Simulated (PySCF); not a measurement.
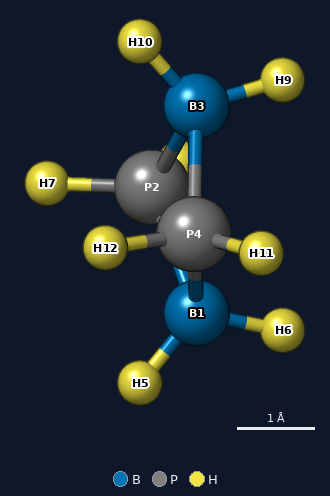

*The structure (ball-and-stick view, seen at an oblique angle; atoms are numbered from 1 in the order of the input).*

Bond lengths as drawn: B–H 1.18 to 1.19 Å, B–P 1.96 Å and H–P 1.39 Å.

**Excited-state calculation of B2P2H8**

System: B2P2H8, SMILES [BH2-]1[PH2+][BH2-][PH2+]1.
Method: TDDFT OLYP/def2-TZVP, vertical, gas phase, core orbitals frozen in the response (PySCF 2.14.0).

The geometry comes from this level: GFN2-xTB. It belongs to a series of runs on one base structure; here: OLYP/def2-TZVP; 12 states.

## Input file
```
{"job": {"kind": "uv", "xc": "OLYP", "basis": "def2-TZVP", "nstates": 12, "ntriplets": 0, "tda": false}, "charge": 0, "multiplicity": 1}
B      0.151023    -1.397534    -0.109599
P     -1.296055    -0.146705     0.296585
B     -0.203971     1.363867    -0.294057
P      1.325725     0.165601    -0.074302
H      0.364763    -2.230407     0.701437
H      0.039980    -1.781277    -1.228228
H     -1.622022    -0.100332     1.646279
H     -2.595241    -0.342153    -0.161370
H     -0.390766     1.555795    -1.451328
H     -0.220527     2.323490     0.395773
H      2.455867     0.256581    -0.880230
H      1.992423     0.332389     1.133013
```

The first line tells a small driver script what to run in PySCF; the rest is the geometry in Å.

Machine: 1 CPU thread, shared host.

Run as:
```bash
OMP_NUM_THREADS=1 python <driver script> task.json out
```

## Output
```
coarse grid: 10384 points
cycle   1  E = -737.1218539457  dE =  2.562e-01  |g| = 5.417e-01  |ddm| = 2.487e+00
cycle   2  E = -736.9452228479  dE =  1.766e-01  |g| = 8.650e-01  |ddm| = 1.813e+00
cycle   3  E = -737.2235287128  dE = -2.783e-01  |g| = 1.123e-01  |ddm| = 1.196e+00
cycle   4  E = -737.2269796379  dE = -3.451e-03  |g| = 3.330e-02  |ddm| = 1.085e-01
cycle   5  E = -737.2272863688  dE = -3.067e-04  |g| = 1.122e-02  |ddm| = 4.456e-02
cycle   6  E = -737.2273257002  dE = -3.933e-05  |g| = 1.455e-03  |ddm| = 1.470e-02
cycle   7  E = -737.2273261316  dE = -4.314e-07  |g| = 8.268e-04  |ddm| = 1.972e-03
final grid: 89248 points
cycle   8  E = -737.2252612510  dE = -7.766e-05  |g| = 1.642e-02  |ddm| = 7.276e-02
cycle   9  E = -737.2251779128  dE =  8.334e-05  |g| = 2.304e-02  |ddm| = 3.721e-02
cycle  10  E = -737.2253407712  dE = -1.629e-04  |g| = 2.788e-03  |ddm| = 2.339e-02
cycle  11  E = -737.2253432895  dE = -2.518e-06  |g| = 9.123e-04  |ddm| = 3.615e-03
cycle  12  E = -737.2253435206  dE = -2.311e-07  |g| = 1.021e-04  |ddm| = 8.415e-04
cycle  13  E = -737.2253435247  dE = -4.121e-09  |g| = 3.452e-05  |ddm| = 1.785e-04
cycle  14  E = -737.2253435251  dE = -3.740e-10  |g| = 1.358e-05  |ddm| = 4.340e-05
```

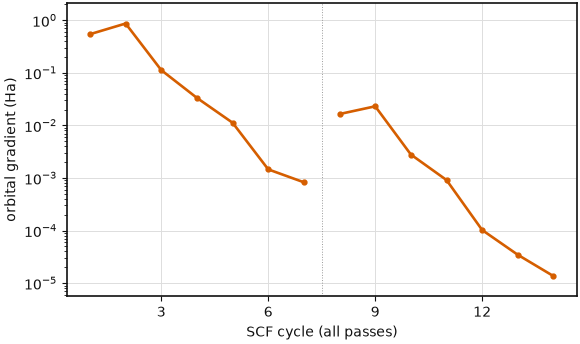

*Convergence of the self-consistent field: orbital gradient against the SCF cycle. The dotted line marks the change from a coarse to the final integration grid.*

The first 7 cycles use a coarse grid, the final grid takes over at cycle 8, and the field converges after 14 cycles in all.

```
converged SCF energy = -737.2253435251

Static polarisability (au): isotropic 80.021, principal 65.437 81.196 93.430

Singlet excitations
state   eV       nm        f      main configurations
  1   5.4863    226.0   0.00120   H->L 0.99
  2   6.1347    202.1   0.00177   H->L+1 0.97
  3   6.3177    196.2   0.00000   H-1->L 0.99
  4   6.3538    195.1   0.00357   H->L+2 0.98
  5   6.5044    190.6   0.00000   H->L+3 0.99
  6   6.7980    182.4   0.00739   H-2->L 0.95
  7   6.8984    179.7   0.03864   H-3->L 0.58, H-4->L 0.33
  8   6.9376    178.7   0.00035   H-4->L 0.40, H-1->L+1 0.35, H-3->L 0.23
  9   7.0458    176.0   0.00000   H->L+4 0.95
 10   7.0880    174.9   0.00005   H-2->L+1 0.97
 11   7.1850    172.6   0.00001   H-4->L+1 0.55, H-3->L+1 0.38
 12   7.2266    171.6   0.00500   H-3->L+1 0.58, H-4->L+1 0.40
```

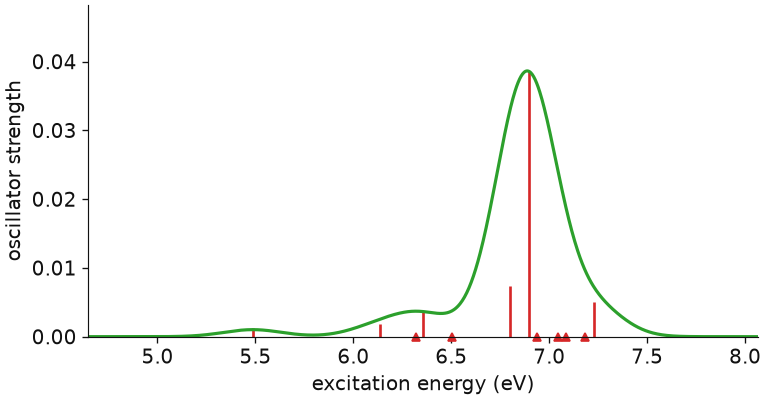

*Computed excitations as sticks (degenerate states added up, dark ones marked on the axis), with a Gaussian envelope of 0.35 eV full width at half maximum, scaled to the tallest.*

Of the 12 states the lowest lies at 5.49 eV (f = 0.001); the strongest line is at 6.90 eV, or 180 nm (f = 0.039).

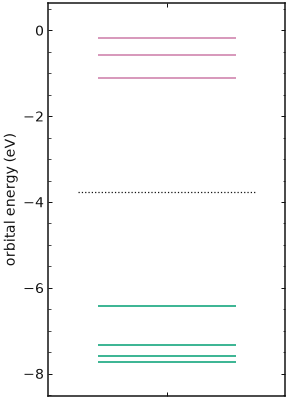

*Orbital energies near the frontier; the dotted line parts filled from empty levels, and levels within 0.02 eV of each other stand side by side.*

Highest filled −6.41 eV, lowest empty −1.10 eV, 5.31 eV apart.

## Summary

- outcome: converged
- total energy: −737.225344 hartree
- HOMO: −6.41 eV
- LUMO: −1.10 eV
- dipole moment: 0.77 D
- mean polarisability: 80.02 a.u.
- lowest excitation: 5.49 eV
- wall time: 18 s
- peak memory: 0.52 GiB

## Notes

Settings chosen away from the usual ones: OLYP/def2-TZVP; 12 states.

Hardware used: one thread of Arm Neoverse V2. The machine was shared with other jobs.
